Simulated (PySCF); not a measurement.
# C$_{9}$H$_{7}$Cl: NMR shielding calculation

The run: NMR shielding calculation of C$_{9}$H$_{7}$Cl. Method and program: GIAO PBE0/pcSseg-1 NMR shielding, non-relativistic, IEF-PCM chloroform (PySCF 2.14.0).

The geometry comes from this level: PBE0-D3(BJ)/def2-SVP. It belongs to a series of runs on one base structure; here: solvent chloroform. Figures and captions count atoms from 1; the log counts them from 0 in places.

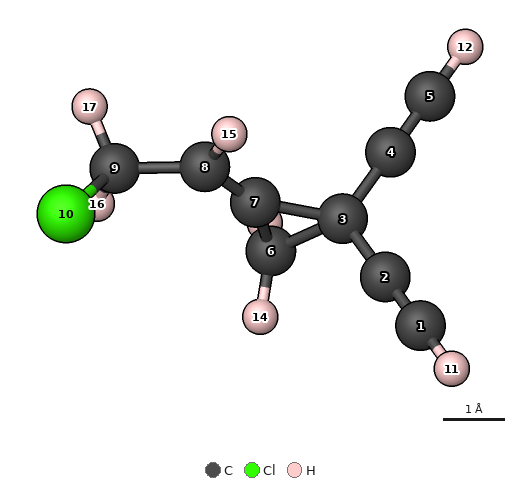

The structure as given in the input (ball-and-stick view, seen at a tilt; atoms are numbered from 1 in the order of the input). Bond lengths as drawn: C–C 1.21 to 1.56 Å, C–Cl 1.80 Å and C–H 1.07 to 1.10 Å.

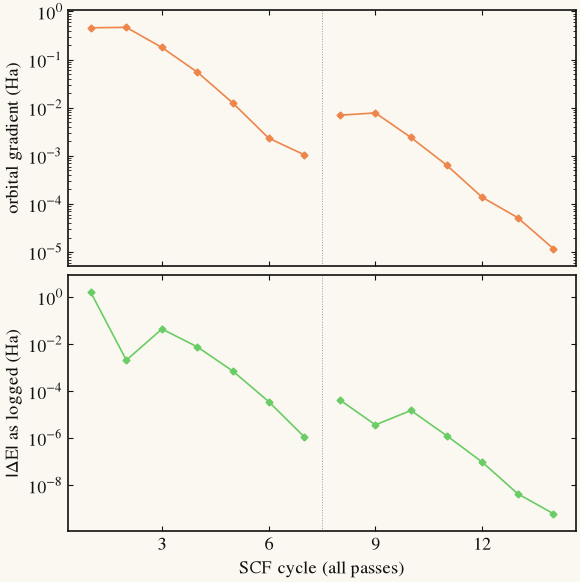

Convergence of the self-consistent field: orbital gradient and size of the energy change against the SCF cycle. The dotted line marks the change from a coarse to the final integration grid. The first 7 cycles use a coarse grid, the final grid takes over at cycle 8, and the field converges after 14 cycles in all.

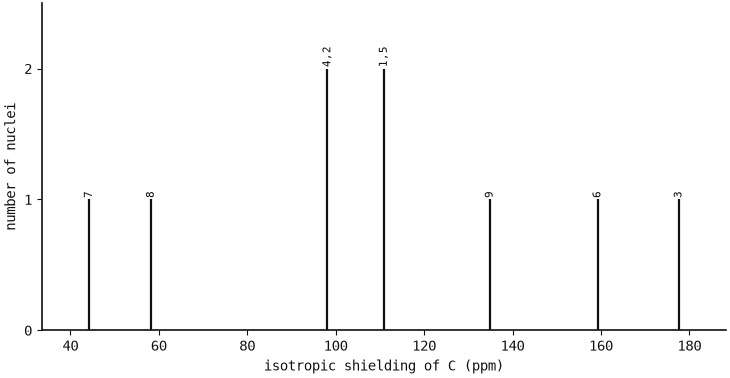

Isotropic shieldings of the carbon nuclei in this fixed geometry, labelled by atom number; shielding grows to the right, so chemical shift grows to the left. The least shielded is C7 (44.2 ppm), the most shielded C3 (177.6 ppm).

The input that produced these results follows, with the program's output.

### Input file
```
{"job": {"kind": "nmr", "xc": "PBE0", "basis": "pcSseg-1", "solvent": "chloroform", "pop": false}, "charge": 0, "multiplicity": 1}
C     -3.010051    -1.967441    -0.697444
C     -2.431709    -0.967700    -0.335074
C     -1.729681     0.222155     0.094764
C     -2.237205     1.487039    -0.392281
C     -2.650722     2.549659    -0.798698
C     -1.095278     0.208465     1.516213
C     -0.264193     0.111118     0.334527
C      0.918011    -0.012632    -0.245437
C      2.190686    -0.075623     0.521883
Cl     3.079568    -1.598842     0.177887
H     -3.521738    -2.854749    -1.021513
H     -3.022507     3.489654    -1.162404
H     -1.141445     1.155385     2.063892
H     -1.279170    -0.691659     2.111951
H      0.980288    -0.065126    -1.337374
H      2.009899    -0.035794     1.604095
H      2.869126     0.743607     0.242879
```

The first line tells a small driver script what to run in PySCF; the rest is the geometry in Å.

Launched with:
```bash
OMP_NUM_THREADS=1 python <driver script> task.json out
```

### The program's output
```
coarse grid: 15744 points
cycle   1  E = -806.4140178125  dE =  1.564e+00  |g| = 4.559e-01  |ddm| = 4.191e+00
cycle   2  E = -806.4160670256  dE = -2.049e-03  |g| = 4.656e-01  |ddm| = 1.123e+00
cycle   3  E = -806.4594181580  dE = -4.335e-02  |g| = 1.779e-01  |ddm| = 6.262e-01
cycle   4  E = -806.4668936819  dE = -7.476e-03  |g| = 5.440e-02  |ddm| = 1.871e-01
cycle   5  E = -806.4675875567  dE = -6.939e-04  |g| = 1.236e-02  |ddm| = 4.390e-02
cycle   6  E = -806.4676233791  dE = -3.582e-05  |g| = 2.331e-03  |ddm| = 1.334e-02
cycle   7  E = -806.4676245145  dE = -1.135e-06  |g| = 1.052e-03  |ddm| = 3.223e-03
final grid: 150224 points
cycle   8  E = -806.5293538501  dE = -4.233e-05  |g| = 6.980e-03  |ddm| = 6.106e-02
cycle   9  E = -806.5293501867  dE =  3.663e-06  |g| = 7.781e-03  |ddm| = 1.409e-02
cycle  10  E = -806.5293651841  dE = -1.500e-05  |g| = 2.404e-03  |ddm| = 8.049e-03
cycle  11  E = -806.5293664709  dE = -1.287e-06  |g| = 6.446e-04  |ddm| = 2.200e-03
cycle  12  E = -806.5293665679  dE = -9.697e-08  |g| = 1.381e-04  |ddm| = 7.219e-04
cycle  13  E = -806.5293665723  dE = -4.361e-09  |g| = 5.205e-05  |ddm| = 1.711e-04
cycle  14  E = -806.5293665729  dE = -6.232e-10  |g| = 1.184e-05  |ddm| = 5.755e-05
converged SCF energy = -806.5293665729

GIAO shielding tensors (ppm)
atom      isotropic    diamagn.    paramagn.     s11        s22        s33       span
  0 C      110.839     256.846    -146.007     36.336     41.849    254.332    217.996
  1 C       98.255     249.019    -150.764     -4.419      3.806    295.377    299.796
  2 C      177.590     255.254     -77.665    149.485    152.853    230.431     80.946
  3 C       98.014     248.972    -150.958     -5.266      3.448    295.862    301.128
  4 C      111.002     256.667    -145.665     36.613     42.542    253.851    217.238
  5 C      159.242     253.499     -94.257    121.606    161.431    194.688     73.082
  6 C       44.195     257.251    -213.056    -35.988      7.205    161.366    197.354
  7 C       58.229     254.110    -195.881    -41.250     61.972    153.964    195.214
  8 C      134.853     246.466    -111.613    108.501    134.579    161.478     52.977
  9 Cl     848.960    1145.273    -296.312    672.919    780.408   1093.554    420.635
 10 H       28.978      31.825      -2.846     23.498     23.841     39.597     16.099
 11 H       28.996      31.784      -2.788     23.505     23.837     39.645     16.140
 12 H       29.261      29.187       0.073     24.640     26.365     36.777     12.136
 13 H       29.191      29.139       0.053     25.018     26.113     36.444     11.425
 14 H       24.730      30.772      -6.042     21.323     23.914     28.953      7.630
 15 H       27.089      28.485      -1.396     21.557     27.284     32.428     10.871
 16 H       26.854      27.352      -0.497     21.006     26.684     32.873     11.867
```

### Key numbers

- outcome: converged
- total energy: −806.529367 hartree
- HOMO: −7.37 eV
- LUMO: −0.80 eV
- dipole moment: 2.35 D
- isotropic shielding, C: 44.2 to 177.6 ppm
- isotropic shielding, Cl: 849.0 ppm
- isotropic shielding, H: 24.7 to 29.3 ppm
- hardware: 1 CPU thread, shared host
- wall time: 27 s
- peak memory: 1.1 GiB

Hardware: one thread of Intel Xeon 6975P-C. The machine was shared with other jobs.
